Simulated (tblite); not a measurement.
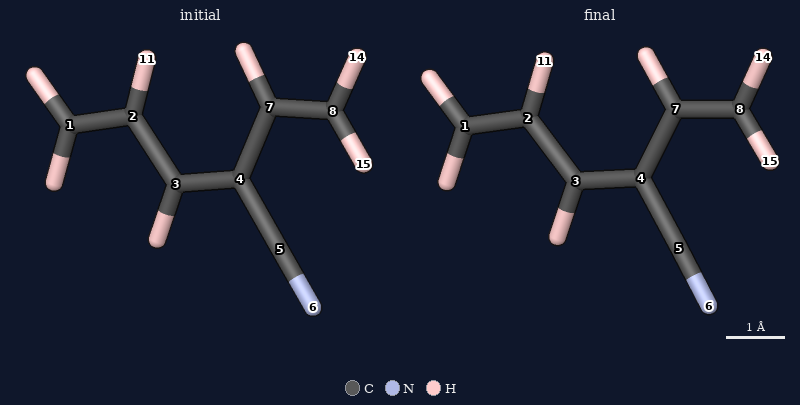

The structure of C₇H₇N before (left) and after (right) a relaxation, at one scale.

A stick model, seen at a tilt.

Method: tblite, GFN2-xTB geometry optimisation, gas phase. 

Q: Summarise the run.

A: An H atom moves most after the best rigid fit: 0.15 Å. By element the largest moves are H 0.15 Å, C 0.13 Å, N 0.08 Å. Some distances before and after: C–N 1.182 → 1.147 Å, C–C 1.326 → 1.358 Å, C–C 1.445 → 1.417 Å, C–H 1.101 → 1.076 Å. Bond angles that change, for instance: C–C–H 125.1° → 116.4°, C–C–C 116.9° → 123.7°, C–C–H 124.8° → 118.1°. Over 38 geometry steps the energy falls by 0.363 eV.
